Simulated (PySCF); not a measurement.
**Geometry relaxation of BSi2H7S**

The run: geometry relaxation of BSi2H7S. Method and program: PBE0-D3(BJ)/def2-SVPD geometry optimisation, gas phase (PySCF 2.14.0).

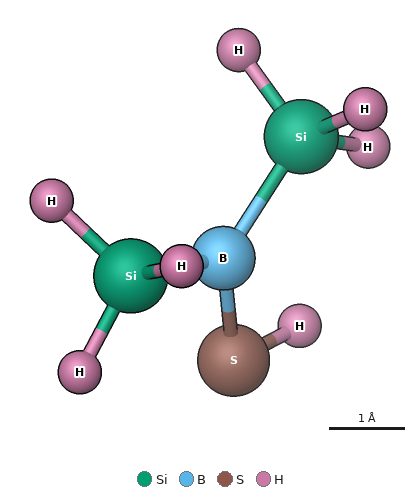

Fig. 1: The structure as given in the input (ball-and-stick view, seen at an oblique angle). Bond lengths as drawn: B–S 1.77 Å, B–Si 1.97 to 1.98 Å, H–S 1.34 Å and H–Si 1.47 to 1.48 Å.

## The input
```
{"job": {"xc": "PBE0", "basis": "def2-SVPD", "d3": "d3bj", "grid": 2, "kind": "geom"}, "charge": 0, "multiplicity": 1}
Si     1.900572     0.113484    -0.190328
B     -0.021846    -0.311881    -0.364186
Si    -1.440374     0.457301     0.774438
S     -0.443987    -1.469860    -1.637624
H      2.781115    -0.585606    -1.137183
H      2.413565    -0.218171     1.148616
H      2.162658     1.548200    -0.386998
H     -1.310320     0.067841     2.184791
H     -2.791785     0.016451     0.368164
H     -1.474759     1.924955     0.739128
H     -1.774840    -1.542714    -1.498819
```

The first line tells a small driver script what to run in PySCF; the rest is the geometry in Å.

Launched with:
```bash
OMP_NUM_THREADS=1 python <driver script> task.json out
```

## Log
```
step   0  E = -1005.49821845  max force = 0.010878
step   1  E = -1005.50153308  max force = 0.003555
step   2  E = -1005.50162988  max force = 0.000762
step   3  E = -1005.50164154  max force = 0.000283
optimisation converged
```

## Trajectory as extended XYZ (Å, eV, eV/Å), 4 frames, from step=0 to step=3
```
11
Properties=species:S:1:pos:R:3:forces:R:3 step=0 energy=-27361.00017
Si    1.9006    0.1135   -0.1903    0.4074   0.0558   0.0012
B    -0.0219   -0.3119   -0.3642   -0.2033  -0.3915  -0.4129
Si   -1.4404    0.4573    0.7744   -0.4045   0.0435   0.0886
S    -0.4440   -1.4699   -1.6376    0.5067   0.0377  -0.0364
H     2.7811   -0.5856   -1.1372    0.1815  -0.3286  -0.4090
H     2.4136   -0.2182    1.1486    0.0314  -0.1179   0.5174
H     2.1627    1.5482   -0.3870   -0.0615   0.5252  -0.0446
H    -1.3103    0.0678    2.1848    0.2080  -0.1652   0.5134
H    -2.7918    0.0164    0.3682   -0.3273  -0.2046  -0.2255
H    -1.4748    1.9250    0.7391    0.1318   0.5594  -0.0465
H    -1.7748   -1.5427   -1.4988   -0.4702  -0.0138   0.0542
11
Properties=species:S:1:pos:R:3:forces:R:3 step=1 energy=-27361.09036
Si    1.9283    0.1308   -0.1539   -0.1002  -0.0034   0.0174
B    -0.0338   -0.3135   -0.3570    0.0131   0.0853   0.0800
Si   -1.4757    0.4736    0.8142    0.1060  -0.0186  -0.0242
S    -0.4371   -1.4485   -1.6472   -0.1828  -0.0738  -0.0517
H     2.7834   -0.6050   -1.1381    0.0195   0.0314   0.0328
H     2.3750   -0.2114    1.2355    0.0161   0.0110  -0.0434
H     2.1195    1.6054   -0.3450    0.0240  -0.0425   0.0020
H    -1.2579    0.0662    2.2403   -0.0331   0.0131  -0.0297
H    -2.8299    0.0010    0.3746    0.0067   0.0291   0.0378
H    -1.4391    1.9707    0.7595   -0.0287  -0.0330   0.0058
H    -1.7940   -1.5230   -1.5218    0.1593   0.0015  -0.0267
11
Properties=species:S:1:pos:R:3:forces:R:3 step=2 energy=-27361.09299
Si    1.9182    0.1312   -0.1517   -0.0392  -0.0197  -0.0112
B    -0.0387   -0.3195   -0.3649   -0.0086   0.0163   0.0097
Si   -1.4663    0.4744    0.8141    0.0234  -0.0199  -0.0227
S    -0.4421   -1.4583   -1.6573    0.0062  -0.0026  -0.0038
H     2.7894   -0.5953   -1.1267    0.0191   0.0072   0.0053
H     2.3645   -0.2083    1.2361    0.0060  -0.0005   0.0011
H     2.1115    1.6036   -0.3402    0.0062   0.0019  -0.0014
H    -1.2466    0.0703    2.2386   -0.0040  -0.0016   0.0014
H    -2.8286    0.0133    0.3929   -0.0126   0.0103   0.0158
H    -1.4294    1.9696    0.7592   -0.0054   0.0017  -0.0023
H    -1.7932   -1.5346   -1.5389    0.0088   0.0070   0.0080
11
Properties=species:S:1:pos:R:3:forces:R:3 step=3 energy=-27361.09331
Si    1.9150    0.1301   -0.1524   -0.0038  -0.0053  -0.0035
B    -0.0404   -0.3210   -0.3689   -0.0009   0.0020  -0.0018
Si   -1.4646    0.4733    0.8123   -0.0006  -0.0055  -0.0047
S    -0.4424   -1.4604   -1.6611    0.0141   0.0039   0.0027
H     2.7959   -0.5914   -1.1223    0.0041   0.0003  -0.0001
H     2.3593   -0.2085    1.2363    0.0003  -0.0019   0.0053
H     2.1087    1.6027   -0.3388    0.0005   0.0056  -0.0011
H    -1.2416    0.0703    2.2365    0.0030  -0.0028   0.0038
H    -2.8323    0.0179    0.4018   -0.0031   0.0011   0.0031
H    -1.4269    1.9683    0.7571    0.0009   0.0044  -0.0030
H    -1.7923   -1.5351   -1.5393   -0.0145  -0.0020  -0.0007
```

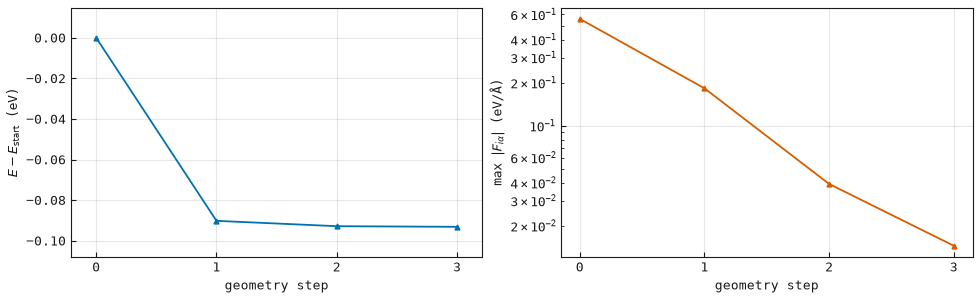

Fig. 2: Progress of the relaxation, step by step (steps are counted from 0).

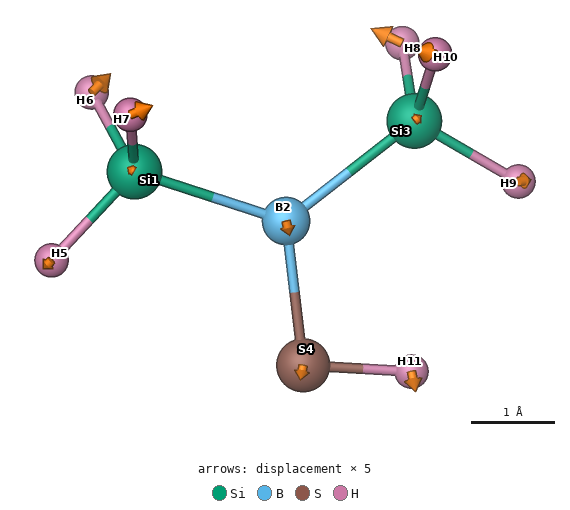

Fig. 3: The starting structure with the displacements as orange arrows, magnified 5 times (ball-and-stick view, seen at an oblique angle). The two geometries are laid on each other by the best rigid fit. After 3 geometry steps the energy has fallen by 0.093 eV. Largest force component: 0.56 eV/Å at the start, 0.015 eV/Å at the end. The atom that moves furthest after the best rigid fit is H8 (0.086 Å). Largest moves by element: H 0.086 Å, S 0.039 Å, B 0.039 Å, Si 0.024 Å. Among the contacts that change: Si1–B2 1.977 → 2.018 Å, B2–Si3 1.975 → 2.014 Å, Si1–H5 1.470 → 1.496 Å, Si3–H9 1.478 → 1.499 Å. Among the angles that change: H8–Si3–H9 105.4° → 108.3°, H5–Si1–H6 105.7° → 108.5°, H9–Si3–H10 105.7° → 108.4°. (Atoms are counted from 1 in the order of the input.)

## Key numbers

```tsv
quantity	value
outcome	converged
total energy	−1005.501642 hartree
dipole moment	1.04 D
point group	C1
hardware	1 CPU thread, shared host
wall time	55 s
peak memory	0.6 GiB
```

Hardware: one thread of Arm Neoverse N1. The machine was shared with other jobs.
